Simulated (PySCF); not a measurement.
# Si3H8O: core binding energies at several levels of theory

Aim: compute the core binding energies of Si3H8O (`[SiH3]O[SiH2][SiH3]`) at several levels, and see how far they spread and what each costs.

Programs: PySCF 2.14.0, with density-fitted response routines of our own. Each step states its level of theory. These are calculated values for one molecule in the gas phase, unless marked as measured. Atoms are numbered from 0 throughout.

## Step 1: The molecule as given

12 atoms, charge 0, multiplicity 1; geometry from: GFN2-xTB. The atoms were then displaced at random by about 0.01 Å, so the start is not that level's minimum.

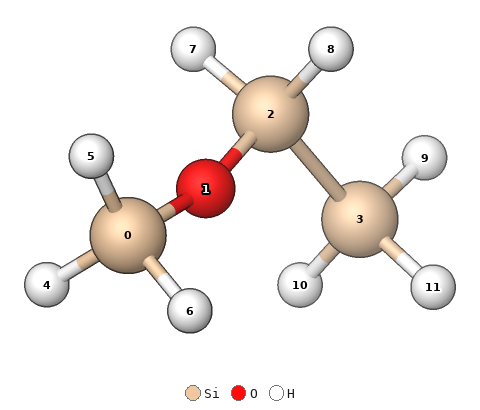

As it starts; silicon light orange, oxygen red, hydrogen white, atoms numbered.

## Step 2: Relaxing the molecule at PBE0-D3(BJ)/def2-SVP

Job settings and geometry (Å):

```
{"job": {"xc": "PBE0", "basis": "def2-SVP", "d3": "d3bj", "grid": 1, "shake": 0.01, "kind": "geom"}, "charge": 0, "multiplicity": 1}
Si     2.406840     0.374040     0.118610
O      0.856100    -0.136000     0.104850
Si    -0.520340    -1.021680     0.106250
Si    -2.198480     0.458190    -0.236340
H      2.663450     0.825470    -1.263490
H      3.259760    -0.689940     0.524050
H      2.414740     1.501570     1.071600
H     -0.299040    -2.036850    -0.929090
H     -0.499060    -1.711990     1.427240
H     -3.518900    -0.258530    -0.217030
H     -2.181870     1.160620    -1.509860
H     -2.343510     1.506820     0.794210
```

The run is started by

```bash
$ OMP_NUM_THREADS=1 python probes_run.py task.json out
```

One launch serves the whole session: the jobs run in the order shown.

What it wrote:

```text
step   0  E = -947.77011377  max force = 0.030194
step   1  E = -947.78222655  max force = 0.009439
step   2  E = -947.78265666  max force = 0.003421
step   3  E = -947.78271112  max force = 0.000729
step   4  E = -947.78271894  max force = 0.000470
step   5  E = -947.78272942  max force = 0.000956
step   6  E = -947.78274074  max force = 0.001195
step   7  E = -947.78276250  max force = 0.001256
step   8  E = -947.78280947  max force = 0.001080
step   9  E = -947.78286207  max force = 0.001196
step  10  E = -947.78290659  max force = 0.001027
step  11  E = -947.78296077  max force = 0.000688
step  12  E = -947.78296343  max force = 0.000276
optimisation converged
```

Wall time 55 s (1 thread of Arm Neoverse V1, shared host); peak memory 0.45 GiB.

Along the way:

| step | energy from step 0 (eV) | largest force component (eV/Å) |
| --- | --- | --- |
| 0 | 0.0000 | 1.5526 |
| 1 | -0.3296 | 0.4854 |
| 2 | -0.3413 | 0.1759 |
| 3 | -0.3428 | 0.0375 |
| 4 | -0.3430 | 0.0242 |
| 5 | -0.3433 | 0.0492 |
| 6 | -0.3436 | 0.0614 |
| 7 | -0.3442 | 0.0646 |
| 8 | -0.3455 | 0.0555 |
| 9 | -0.3469 | 0.0615 |
| 10 | -0.3481 | 0.0528 |
| 11 | -0.3496 | 0.0354 |
| 12 | -0.3497 | 0.0142 |

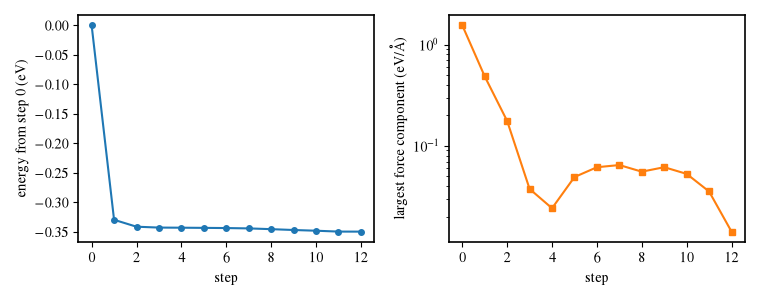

Energy and largest force along the relaxation.

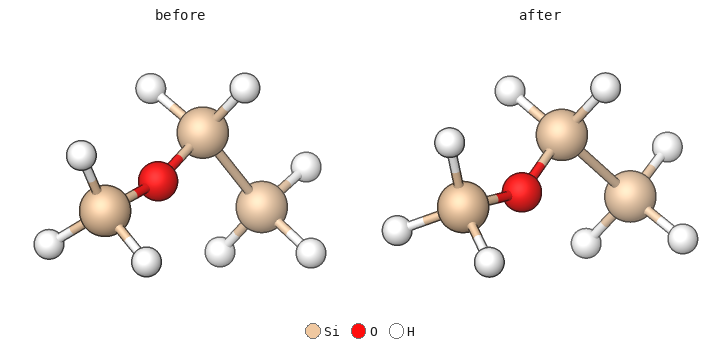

The geometry before (left) and after (right).

Close pairs (by a distance rule), those that changed most:

| bond | before (Å) | after (Å) | change (Å) |
| --- | --- | --- | --- |
| Si2–Si3 | 2.264 | 2.342 | +0.078 |
| Si0–H5 | 1.423 | 1.496 | +0.073 |
| Si3–H10 | 1.454 | 1.495 | +0.041 |
| Si2–H7 | 1.467 | 1.498 | +0.031 |
| O1–Si2 | 1.637 | 1.663 | +0.026 |
| Si0–O1 | 1.633 | 1.657 | +0.024 |
| Si3–H11 | 1.477 | 1.495 | +0.018 |
| Si0–H4 | 1.476 | 1.493 | +0.016 |

The end geometry stands in the next job.

| at the end point | value |
| --- | --- |
| point group (found at 0.08 Å tolerance) | C1 |
| rotational constants (GHz, main isotopes) | 9.632, 1.223, 1.129 |
| dipole moment (D) | 0.46 |

## Step 3: Core holes by ΔSCF: SCAN, X2C

Job settings and geometry (Å):

```
{"job": {"kind": "xps"}, "charge": 0, "multiplicity": 1}
Si     2.470643     0.404932     0.105056
O      0.827537     0.191854     0.103269
Si    -0.451027    -0.871048     0.105487
Si    -2.407332     0.375309    -0.214068
H      2.950578     0.651380    -1.286829
H      3.155637    -0.807267     0.651053
H      2.801451     1.583733     0.955116
H     -0.288620    -1.885104    -0.985138
H     -0.502893    -1.609510     1.406958
H     -3.594871    -0.535838    -0.229055
H     -2.346688     1.108638    -1.515831
H     -2.574866     1.364671     0.894613
```

With the program's defaults for keys left out, this is: delta-SCF UKS SCAN, pcX-2 on the ionised atom, pcseg-1 elsewhere, spin-free X2C.

What it wrote:

```text
ground state, core basis on atom 0 (Si), 150 functions
  cycle   1  E = -950.19991580  |g| = 7.22e-01
  cycle   2  E = -949.80072990  |g| = 1.58e+00
  cycle   3  E = -950.29610708  |g| = 9.01e-02
  cycle   4  E = -950.29805166  |g| = 3.31e-02
  cycle   5  E = -950.29841743  |g| = 3.87e-03
  cycle   6  E = -950.29841833  |g| = 1.28e-03
  cycle   7  E = -950.29842187  |g| = 3.95e-04
  E(ground) = -950.35497747 Eh
hole in Si 1s of atom 0
  cycle   1  E = -881.34678563  |g| = 4.35e+00
  cycle   2  E = -880.34556245  |g| = 2.37e+00
  cycle   3  E = -880.68050856  |g| = 1.62e+00
  cycle   4  E = -882.31243519  |g| = 4.46e-01
  cycle   5  E = -882.29300786  |g| = 5.12e-01
  cycle   6  E = -882.39378104  |g| = 5.78e-02
  cycle   7  E = -882.39575080  |g| = 1.85e-02
  cycle   8  E = -882.39599525  |g| = 3.52e-03
  cycle   9  E = -882.39600499  |g| = 9.58e-04
  cycle  10  E = -882.39600632  |g| = 2.57e-04
  E(ion) = -882.46049176 Eh   <S^2> = 0.7524   hole on atom = 1.000   binding energy = 1847.503 eV
hole in Si 2p of atom 0
  cycle   1  E = -946.00797710  |g| = 1.23e+00
  cycle   2  E = -944.87756760  |g| = 1.46e+00
  cycle   3  E = -946.15570027  |g| = 4.80e-01
  cycle   4  E = -946.31837008  |g| = 9.42e-02
  cycle   5  E = -946.31889474  |g| = 1.21e-01
  cycle   6  E = -946.32424805  |g| = 2.90e-02
  cycle   7  E = -946.32470127  |g| = 5.12e-03
  cycle   8  E = -946.32471681  |g| = 1.13e-03
  cycle   9  E = -946.32471873  |g| = 2.71e-04
  E(ion) = -946.39254590 Eh   <S^2> = 0.7515   hole on atom = 1.003   binding energy = 107.823 eV
  2p3/2 = 107.574 eV   2p1/2 = 108.199 eV
ground state, core basis on atom 1 (O), 139 functions
  cycle   1  E = -950.23368114  |g| = 1.11e-01
  cycle   2  E = -950.23135329  |g| = 1.32e-01
  cycle   3  E = -950.23404104  |g| = 5.27e-02
  cycle   4  E = -950.23451194  |g| = 4.48e-03
  cycle   5  E = -950.23452015  |g| = 4.10e-04
  E(ground) = -950.32943522 Eh
hole in O 1s of atom 1
  cycle   1  E = -929.63141877  |g| = 2.23e+00
  cycle   2  E = -929.12780238  |g| = 2.22e+00
  cycle   3  E = -930.41552704  |g| = 3.97e-01
  cycle   4  E = -930.46338372  |g| = 9.96e-02
  cycle   5  E = -930.46919763  |g| = 2.54e-02
  cycle   6  E = -930.46973869  |g| = 5.04e-03
  cycle   7  E = -930.46975083  |g| = 1.61e-03
  cycle   8  E = -930.46975335  |g| = 5.61e-04
  cycle   9  E = -930.46975299  |g| = 1.09e-04
  E(ion) = -930.56411641 Eh   <S^2> = 0.7620   hole on atom = 1.000   binding energy = 537.842 eV
ground state, core basis on atom 2 (Si), 150 functions
  cycle   1  E = -950.29572568  |g| = 3.08e-01
  cycle   2  E = -950.29018454  |g| = 2.08e-01
  cycle   3  E = -950.29127733  |g| = 1.87e-01
  cycle   4  E = -950.29797020  |g| = 1.61e-02
  cycle   5  E = -950.29801353  |g| = 2.25e-03
  cycle   6  E = -950.29801662  |g| = 3.83e-04
  E(ground) = -950.35413383 Eh
hole in Si 1s of atom 2
  cycle   1  E = -881.34690141  |g| = 4.35e+00
  cycle   2  E = -880.92756559  |g| = 2.33e+00
  cycle   3  E = -881.79130943  |g| = 9.26e-01
  cycle   4  E = -882.37801760  |g| = 2.26e-01
  cycle   5  E = -882.40909640  |g| = 4.08e-02
  cycle   6  E = -882.40979543  |g| = 2.50e-02
  cycle   7  E = -882.40999396  |g| = 1.75e-02
  cycle   8  E = -882.41011212  |g| = 2.67e-03
  cycle   9  E = -882.41011766  |g| = 6.07e-04
  cycle  10  E = -882.41011633  |g| = 1.97e-04
  E(ion) = -882.47377179 Eh   <S^2> = 0.7523   hole on atom = 1.000   binding energy = 1847.119 eV
hole in Si 2p of atom 2
  cycle   1  E = -946.00778959  |g| = 1.23e+00
  cycle   2  E = -945.74230888  |g| = 1.19e+00
  cycle   3  E = -946.28361357  |g| = 2.83e-01
  cycle   4  E = -946.33018615  |g| = 1.32e-01
  cycle   5  E = -946.33415444  |g| = 8.21e-02
  cycle   6  E = -946.33726645  |g| = 5.04e-03
  cycle   7  E = -946.33727682  |g| = 2.33e-03
  cycle   8  E = -946.33727806  |g| = 4.15e-04
  E(ion) = -946.40423049 Eh   <S^2> = 0.7513   hole on atom = 1.003   binding energy = 107.482 eV
  2p3/2 = 107.232 eV   2p1/2 = 107.857 eV
ground state, core basis on atom 3 (Si), 150 functions
  cycle   1  E = -950.28897829  |g| = 2.86e-01
  cycle   2  E = -950.28908938  |g| = 3.22e-02
  cycle   3  E = -950.28907964  |g| = 2.69e-02
  cycle   4  E = -950.28919920  |g| = 1.13e-02
  cycle   5  E = -950.28922177  |g| = 1.80e-03
  cycle   6  E = -950.28922268  |g| = 8.76e-05
  E(ground) = -950.34551581 Eh
hole in Si 1s of atom 3
  cycle   1  E = -881.36749143  |g| = 4.35e+00
  cycle   2  E = -881.26171289  |g| = 2.19e+00
  cycle   3  E = -882.02311471  |g| = 7.67e-01
  cycle   4  E = -882.37441342  |g| = 3.59e-01
  cycle   5  E = -882.41481112  |g| = 2.13e-01
  cycle   6  E = -882.43341188  |g| = 2.40e-02
  cycle   7  E = -882.43366884  |g| = 6.12e-03
  cycle   8  E = -882.43369581  |g| = 2.36e-03
  cycle   9  E = -882.43369956  |g| = 4.84e-04
  E(ion) = -882.49760796 Eh   <S^2> = 0.7524   hole on atom = 1.000   binding energy = 1846.236 eV
hole in Si 2p of atom 3
  cycle   1  E = -946.02494125  |g| = 1.23e+00
  cycle   2  E = -945.96229604  |g| = 1.02e+00
  cycle   3  E = -946.33141242  |g| = 1.91e-01
  cycle   4  E = -946.34869739  |g| = 1.25e-01
  cycle   5  E = -946.35380268  |g| = 5.26e-02
  cycle   6  E = -946.35510140  |g| = 4.64e-03
  cycle   7  E = -946.35511270  |g| = 2.21e-03
  cycle   8  E = -946.35511613  |g| = 3.97e-04
  E(ion) = -946.42308275 Eh   <S^2> = 0.7527   hole on atom = 1.002   binding energy = 106.735 eV
  2p3/2 = 106.533 eV   2p1/2 = 107.156 eV
```

Run time: 32 s. Hardware: 1 thread of Arm Neoverse V1, shared host; peak memory 0.54 GiB.

The holes in one table. −ε is the ground-state orbital energy:

| hole | stands for | environment | ΔSCF (eV; 2p as the shell's mean) | −ε (eV) | ⟨S²⟩ |
| --- | --- | --- | --- | --- | --- |
| Si1s on Si0 | Si0 | silicon bonded to O, 3 H | 1847.50 | 1794.1 | 0.752 |
| Si2p on Si0 | Si0 | silicon bonded to O, 3 H | 107.78 | 96.8 | 0.751 |
| O1s on O1 | O1 | oxygen bonded to 2 Si | 537.84 | 516.6 | 0.762 |
| Si1s on Si2 | Si2 | silicon bonded to O, Si, 2 H | 1847.12 | 1794.1 | 0.752 |
| Si2p on Si2 | Si2 | silicon bonded to O, Si, 2 H | 107.44 | 96.8 | 0.751 |
| Si1s on Si3 | Si3 | silicon bonded to Si, 3 H | 1846.24 | 1793.3 | 0.752 |
| Si2p on Si3 | Si3 | silicon bonded to Si, 3 H | 106.74 | 96.1 | 0.753 |

With the spin-orbit splitting: Si0 2p3/2 107.57, 2p1/2 108.20 eV; Si2 2p3/2 107.23, 2p1/2 107.86 eV; Si3 2p3/2 106.53, 2p1/2 107.16 eV. The table gives each 2p level as the mean over the whole 2p shell (two parts 2p3/2, one part 2p1/2), which differs a little from the single hole in the log.

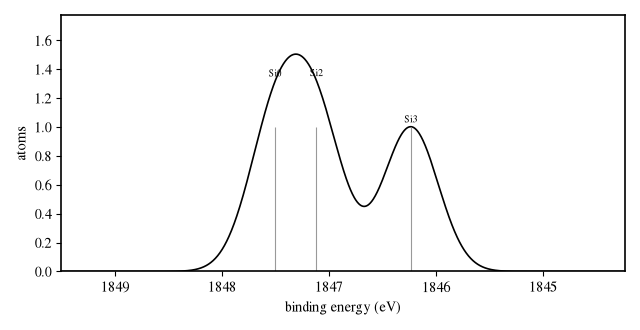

The Si1s photoelectron lines, weighted by the number of atoms. Lines are broadened to a width of 0.60 eV (Gaussian).

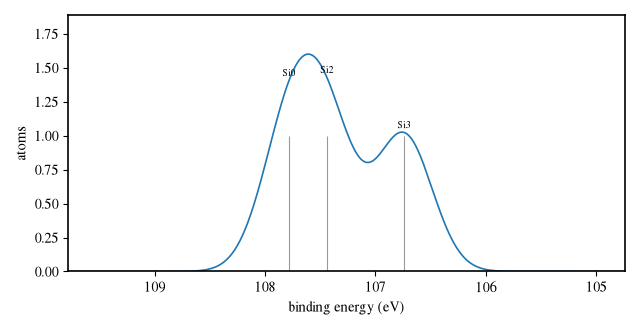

The Si2p photoelectron lines, weighted by the number of atoms. Lines are broadened to a width of 0.60 eV (Gaussian).

## Step 4: X-ray photoelectron lines: B3LYP, X2C

The job, as its differences from that of step 3:

```diff
@@ -1,2 +1,2 @@
-{"job": {"kind": "xps"}, "charge": 0, "multiplicity": 1}
+{"job": {"kind": "xps", "xc": "B3LYP"}, "charge": 0, "multiplicity": 1}
 Si     2.470643     0.404932     0.105056
```

Method: delta-SCF UKS B3LYP, pcX-2 on the ionised atom, pcseg-1 elsewhere, spin-free X2C.

What it wrote:

```text
ground state, core basis on atom 0 (Si), 150 functions
  cycle   1  E = -950.28681996  |g| = 7.30e-01
  cycle   2  E = -949.99456098  |g| = 1.41e+00
  cycle   3  E = -950.38449030  |g| = 6.43e-02
  cycle   4  E = -950.38548458  |g| = 2.34e-02
  cycle   5  E = -950.38564998  |g| = 2.26e-03
  cycle   6  E = -950.38565075  |g| = 7.18e-04
  cycle   7  E = -950.38565084  |g| = 1.38e-04
  E(ground) = -950.38578113 Eh
hole in Si 1s of atom 0
  cycle   1  E = -881.47278738  |g| = 4.38e+00
  cycle   2  E = -880.97212052  |g| = 2.27e+00
  cycle   3  E = -881.95068604  |g| = 9.59e-01
  cycle   4  E = -882.51812705  |g| = 2.17e-01
  cycle   5  E = -882.51764950  |g| = 2.38e-01
  cycle   6  E = -882.53883928  |g| = 3.08e-02
  cycle   7  E = -882.53931570  |g| = 4.96e-03
  cycle   8  E = -882.53933256  |g| = 1.29e-03
  cycle   9  E = -882.53933324  |g| = 2.12e-04
  E(ion) = -882.53949489 Eh   <S^2> = 0.7517   hole on atom = 1.000   binding energy = 1846.191 eV
hole in Si 2p of atom 0
  cycle   1  E = -946.10399493  |g| = 1.22e+00
  cycle   2  E = -945.91234878  |g| = 1.11e+00
  cycle   3  E = -946.38375440  |g| = 2.40e-01
  cycle   4  E = -946.41986799  |g| = 8.56e-02
  cycle   5  E = -946.42136604  |g| = 6.88e-02
  cycle   6  E = -946.42322876  |g| = 7.01e-03
  cycle   7  E = -946.42326163  |g| = 1.24e-03
  cycle   8  E = -946.42326262  |g| = 3.10e-04
  E(ion) = -946.42342735 Eh   <S^2> = 0.7518   hole on atom = 1.002   binding energy = 107.821 eV
  2p3/2 = 107.576 eV   2p1/2 = 108.196 eV
ground state, core basis on atom 1 (O), 139 functions
  cycle   1  E = -950.34625956  |g| = 7.26e-02
  cycle   2  E = -950.34582793  |g| = 6.33e-02
  cycle   3  E = -950.34632844  |g| = 3.71e-02
  cycle   4  E = -950.34655584  |g| = 2.79e-03
  cycle   5  E = -950.34655877  |g| = 1.87e-04
  E(ground) = -950.34663625 Eh
hole in O 1s of atom 1
  cycle   1  E = -929.75922685  |g| = 2.24e+00
  cycle   2  E = -929.39396749  |g| = 2.17e+00
  cycle   3  E = -930.56350971  |g| = 3.03e-01
  cycle   4  E = -930.59068871  |g| = 5.60e-02
  cycle   5  E = -930.59212801  |g| = 9.36e-03
  cycle   6  E = -930.59219527  |g| = 1.88e-03
  cycle   7  E = -930.59219621  |g| = 4.78e-04
  E(ion) = -930.59228631 Eh   <S^2> = 0.7567   hole on atom = 1.000   binding energy = 537.543 eV
ground state, core basis on atom 2 (Si), 150 functions
  cycle   1  E = -950.38354552  |g| = 1.78e-01
  cycle   2  E = -950.38216792  |g| = 1.18e-01
  cycle   3  E = -950.38309547  |g| = 8.78e-02
  cycle   4  E = -950.38450339  |g| = 1.06e-02
  cycle   5  E = -950.38452144  |g| = 1.04e-03
  cycle   6  E = -950.38452335  |g| = 7.66e-05
  E(ground) = -950.38425166 Eh
hole in Si 1s of atom 2
  cycle   1  E = -881.47197887  |g| = 4.39e+00
  cycle   2  E = -881.70474284  |g| = 2.06e+00
  cycle   3  E = -882.31822539  |g| = 6.51e-01
  cycle   4  E = -882.51884706  |g| = 2.83e-01
  cycle   5  E = -882.54639458  |g| = 1.38e-01
  cycle   6  E = -882.55449025  |g| = 9.92e-03
  cycle   7  E = -882.55452898  |g| = 2.41e-03
  cycle   8  E = -882.55453179  |g| = 3.21e-04
  E(ion) = -882.55433977 Eh   <S^2> = 0.7517   hole on atom = 1.000   binding energy = 1845.746 eV
hole in Si 2p of atom 2
  cycle   1  E = -946.10316622  |g| = 1.23e+00
  cycle   2  E = -946.06338628  |g| = 1.02e+00
  cycle   3  E = -946.41371222  |g| = 2.03e-01
  cycle   4  E = -946.43137797  |g| = 1.15e-01
  cycle   5  E = -946.43555897  |g| = 4.21e-02
  cycle   6  E = -946.43642072  |g| = 2.09e-03
  cycle   7  E = -946.43642486  |g| = 5.90e-04
  cycle   8  E = -946.43642400  |g| = 1.26e-04
  E(ion) = -946.43623966 Eh   <S^2> = 0.7517   hole on atom = 1.002   binding energy = 107.431 eV
  2p3/2 = 107.187 eV   2p1/2 = 107.807 eV
ground state, core basis on atom 3 (Si), 150 functions
  cycle   1  E = -950.37583707  |g| = 1.63e-01
  cycle   2  E = -950.37592728  |g| = 3.29e-02
  cycle   3  E = -950.37593813  |g| = 2.52e-02
  cycle   4  E = -950.37602799  |g| = 1.04e-02
  cycle   5  E = -950.37604969  |g| = 8.17e-04
  cycle   6  E = -950.37604849  |g| = 5.23e-05
  E(ground) = -950.37598669 Eh
hole in Si 1s of atom 3
  cycle   1  E = -881.49306313  |g| = 4.39e+00
  cycle   2  E = -881.90556746  |g| = 1.96e+00
  cycle   3  E = -882.45216576  |g| = 4.92e-01
  cycle   4  E = -882.55899680  |g| = 1.93e-01
  cycle   5  E = -882.57534895  |g| = 9.26e-02
  cycle   6  E = -882.57861119  |g| = 6.75e-03
  cycle   7  E = -882.57863183  |g| = 1.42e-03
  cycle   8  E = -882.57863334  |g| = 2.92e-04
  E(ion) = -882.57852960 Eh   <S^2> = 0.7519   hole on atom = 1.000   binding energy = 1844.863 eV
hole in Si 2p of atom 3
  cycle   1  E = -946.12040411  |g| = 1.22e+00
  cycle   2  E = -946.17210053  |g| = 9.37e-01
  cycle   3  E = -946.44577540  |g| = 1.12e-01
  cycle   4  E = -946.45139385  |g| = 7.69e-02
  cycle   5  E = -946.45346202  |g| = 3.08e-02
  cycle   6  E = -946.45387948  |g| = 1.58e-03
  cycle   7  E = -946.45387944  |g| = 7.02e-04
  cycle   8  E = -946.45388029  |g| = 2.23e-04
  E(ion) = -946.45380911 Eh   <S^2> = 0.7525   hole on atom = 1.002   binding energy = 106.728 eV
  2p3/2 = 106.519 eV   2p1/2 = 107.137 eV
```

Wall time 43 s (1 thread of Arm Neoverse V1, shared host); peak memory 0.56 GiB.

Binding energies by hole, beside the orbital energy of the ground state; the difference holds orbital relaxation and, for a density functional, its self-interaction error:

| hole | stands for | environment | ΔSCF (eV; 2p as the shell's mean) | −ε (eV) | ⟨S²⟩ |
| --- | --- | --- | --- | --- | --- |
| Si1s on Si0 | Si0 | silicon bonded to O, 3 H | 1846.19 | 1803.6 | 0.752 |
| Si2p on Si0 | Si0 | silicon bonded to O, 3 H | 107.78 | 99.4 | 0.752 |
| O1s on O1 | O1 | oxygen bonded to 2 Si | 537.54 | 520.8 | 0.757 |
| Si1s on Si2 | Si2 | silicon bonded to O, Si, 2 H | 1845.75 | 1803.6 | 0.752 |
| Si2p on Si2 | Si2 | silicon bonded to O, Si, 2 H | 107.39 | 99.4 | 0.752 |
| Si1s on Si3 | Si3 | silicon bonded to Si, 3 H | 1844.86 | 1802.8 | 0.752 |
| Si2p on Si3 | Si3 | silicon bonded to Si, 3 H | 106.73 | 98.7 | 0.752 |

With the spin-orbit splitting: Si0 2p3/2 107.58, 2p1/2 108.20 eV; Si2 2p3/2 107.19, 2p1/2 107.81 eV; Si3 2p3/2 106.52, 2p1/2 107.14 eV. The table gives each 2p level as the mean over the whole 2p shell (two parts 2p3/2, one part 2p1/2), which differs a little from the single hole in the log.

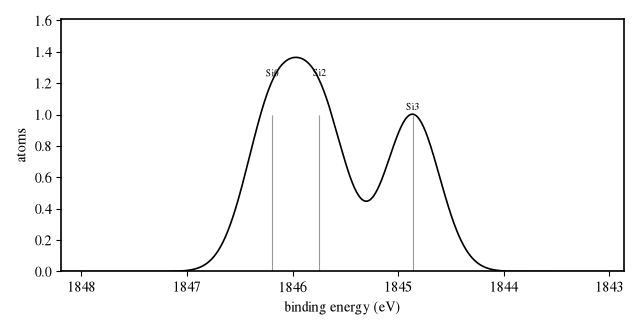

The Si1s photoelectron lines, weighted by the number of atoms. Lines are broadened to a width of 0.60 eV (Gaussian).

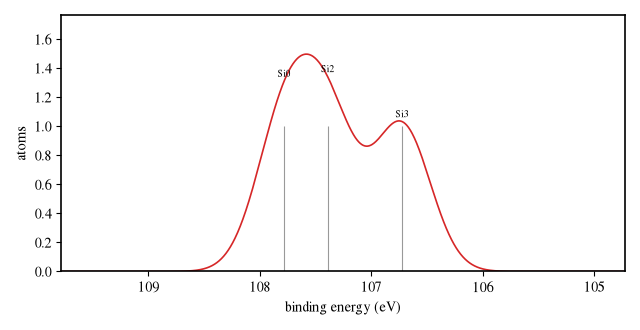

The Si2p photoelectron lines, weighted by the number of atoms. Lines are broadened to a width of 0.60 eV (Gaussian).

(Continued in part 2 of 4.)
